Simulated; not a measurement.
# Atoms in ZrPbO₃

ZrPbO₃, cubic, space group Pm3̄m (No. 221), with a = 4.108 Å. Cell and atoms were relaxed with LDA.

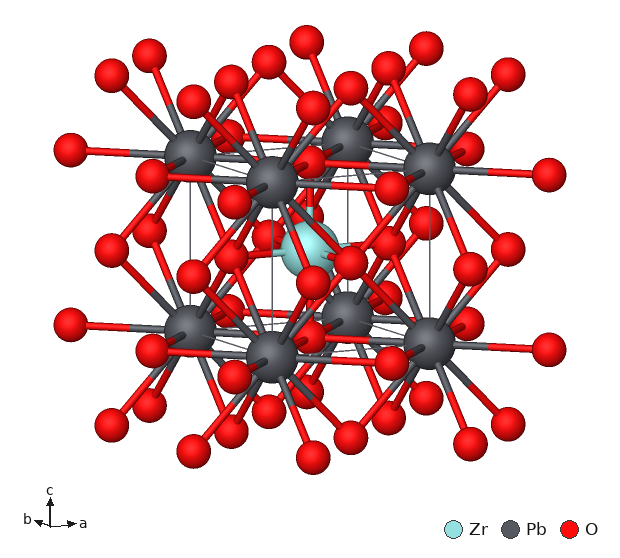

Thin lines mark the conventional cell. Atoms beyond the cell are drawn where they complete the neighbours of those inside.

## Questions

1. How many O atoms surround each Zr, and how are they arranged?
2. By how many O atoms is Pb surrounded, and in which shape?

## Answers

1. Six O, at the corners of a regular octahedron, 2.05 Å away.
2. Twelve O, at the corners of a regular cuboctahedron, 2.91 Å away.

Run time: 3.1 s on 4 threads of Arm Neoverse V1, shared host (cell relaxation, LDA, ZrPbO3, 5 atoms, k-mesh 8×8×8, cutoff 420 eV).
